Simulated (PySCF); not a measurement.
# C$_{5}$H$_{7}$Cl (SMILES C[C@]1(Cl)C=CC1): what the fields show

```
atom    x (Å)    y (Å)    z (Å)
   C   1.7591  -0.1288  -0.3246
   C   0.2740  -0.5455  -0.1175
  Cl   0.0841  -2.3030  -0.2500
   C  -0.7490   0.2450  -0.8374
   C  -1.2978   0.7940   0.2305
   C  -0.4513   0.0114   1.2021
   H   1.8530   0.9108   0.0425
   H   2.4136  -0.7742   0.2518
   H   2.0305  -0.2256  -1.3528
   H  -0.8414   0.5011  -1.9350
   H  -2.0204   1.6147   0.4515
   H   0.2568   0.5394   1.8337
   H  -0.9049  -0.6650   1.8880
```

Geometry: GFN2-xTB, MD frame at 250 fs, 200 K.

The calculation used PySCF, PBE0/pcSseg-1, SCF density, gas phase, non-relativistic.

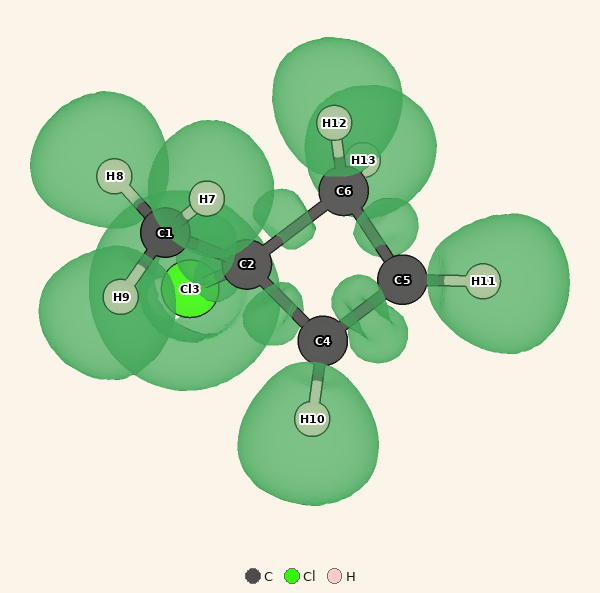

Figure 1. Isosurface of the ELF at 0.8 (green), seen at a tilt. Only the valence region is drawn (cores and ρ < 0.01 e/Å³ removed).

**Describe the localisation domains.**

At this value the surface marks out five regions between bonded C–C atoms (shared pairs), one region between bonded C–Cl atoms (shared pairs), seven regions around hydrogen nuclei and one ring or bowl of non-bonding electrons around Cl.


C–C (1.32 Å): the ELF peaks at about 0.90 between the atoms; a short, multiple covalent bond. C–Cl (1.77 Å): the ELF peaks at about 0.90 between the atoms: a shared electron pair.

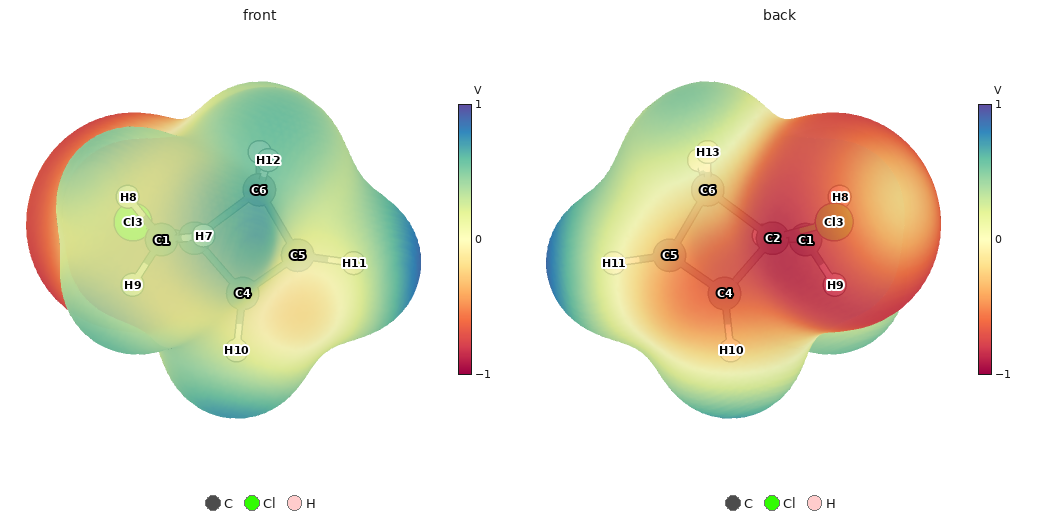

Figure 2. The molecular electrostatic potential painted on the density surface at 0.001 e/bohr³, seen from the front and from behind; red is negative and blue positive.

**Which sites attract a positive test charge, and which a negative one?**

A positive charge is drawn to the negative regions and a negative charge to the positive ones. The most negative region (about −0.9 V) lies over Cl3, the most positive (about +0.8 V) over H11.

**How polar is the molecule by this calculation?**

Its dipole moment is 2.38 D.

Cost: the PBE0/pcSseg-1 NMR shielding run behind this (13 atoms in its input) took 50 s on one thread (processor not recorded).
